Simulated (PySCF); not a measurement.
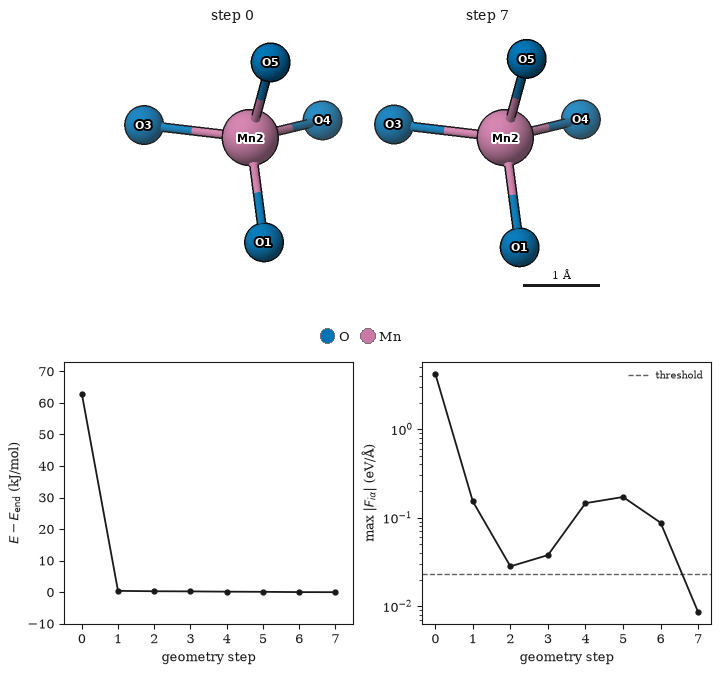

First and last geometry of a relaxation of MnO$_{4}$ (charge −1), with the history of the run. Style: ball-and-stick. Shown from a free direction.

The start comes from GFN2-xTB.

All numbers below come from PBE0-D3(BJ)/def2-SVP geometry optimisation, gas phase (PySCF 2.14.0, density-fitted response routines). 

What do the curves and the structures tell?

It converged. The energy falls by 63.0 kJ/mol in 7 geometry steps. Largest force component: 4.2 eV/Å at the start, 0.0086 eV/Å at the end. The largest moves after the best rigid fit, 0.072 Å, are those of O1 and O3. By element the largest moves are O 0.072 Å, Mn 0.001 Å. Among the contacts that change: Mn2–O3 1.504 → 1.575 Å, Mn2–O4 1.504 → 1.574 Å. The run took about 40 core-seconds on a shared host.

```json
{"step": "0", "E − E(0), kJ/mol": "0.00", "largest force component, eV/Å": "4.2450"}
{"step": "1", "E − E(0), kJ/mol": "-62.56", "largest force component, eV/Å": "0.1526"}
{"step": "2", "E − E(0), kJ/mol": "-62.68", "largest force component, eV/Å": "0.0282"}
{"step": "3", "E − E(0), kJ/mol": "-62.73", "largest force component, eV/Å": "0.0378"}
{"step": "4", "E − E(0), kJ/mol": "-62.81", "largest force component, eV/Å": "0.1460"}
{"step": "5", "E − E(0), kJ/mol": "-62.87", "largest force component, eV/Å": "0.1714"}
{"step": "6", "E − E(0), kJ/mol": "-62.96", "largest force component, eV/Å": "0.0879"}
{"step": "7", "E − E(0), kJ/mol": "-62.98", "largest force component, eV/Å": "0.0086"}
```

Limits of the set-up: the basis has no diffuse functions, which an anion needs.
